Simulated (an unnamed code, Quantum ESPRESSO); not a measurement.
# Rh(111), 5 layers against a metal electrode: the electrode's level over the Fermi level at a withheld member of a series

How the rows were computed: Quantum ESPRESSO 7.5, PBE, GBRV ultrasoft. The slab is relaxed neutral, then held. ESM with bc3: vacuum below and a metal electrode about 6 Å above the top atoms. Cold smearing of 0.02 Ry. Charges are set per cell from the starting area. The slabs take the lattice constants of the bulk relaxed by the same program. The series steps the charge of the slab (positive: electrons removed).

| charge of the slab | electrode's level over the Fermi level (eV) |
| --- | --- |
| 1 ×10¹³ e/cm² | 5.950 |
| 2 ×10¹³ e/cm² | 6.750 |
| 3 ×10¹³ e/cm² | 7.555 |
| 4.5 ×10¹³ e/cm² | 8.769 |
| 7 ×10¹³ e/cm² | 10.814 |
| 8 ×10¹³ e/cm² | 11.638 |

**Question.** What is the electrode's level over the Fermi level at 6 ×10¹³ e/cm²?

**Worked estimate.** The rows at 4.5 ×10¹³ e/cm² and 7 ×10¹³ e/cm² give a slope of (10.814 − (8.769))/(7 − (4.5)) = 0.818, so a straight line gives 9.996 eV. A parabola through these and the row at 3 ×10¹³ e/cm² gives 9.993 eV.

What the calculation gave: 9.993 eV. The line misses by +0.003 and the parabola by 0.000 eV. Both misses are under 5 % of the step from the nearer row.

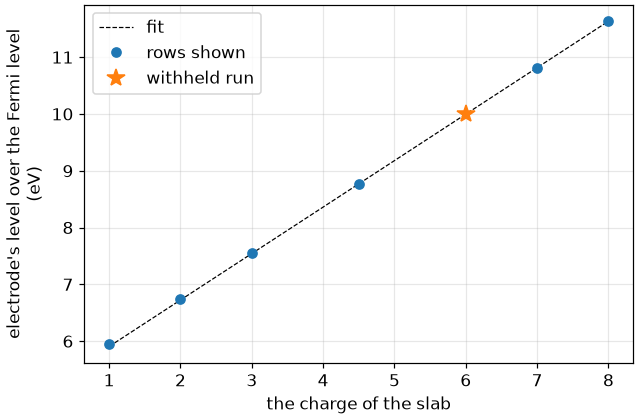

The rows shown, the fit and the withheld run.

**Limits.** Vacuum fills the gap; ions don't answer the charge; added electrons can spill towards the electrode at the most negative charges. Charges count on the starting cell, which the relaxation changed by some per cent. Members without a usable value, or on the other side of zero field or charge, are not listed.

Measured cost of this study's runs, whether or not they are used above (Quantum ESPRESSO's pw.x, SCF, PBE, Rh, 5 atoms, k-mesh 12×12×1, cutoff 40 Ry): 10 runs, 82 s to 2.4 min each, on 4 MPI ranks of Arm Neoverse V1, shared host.
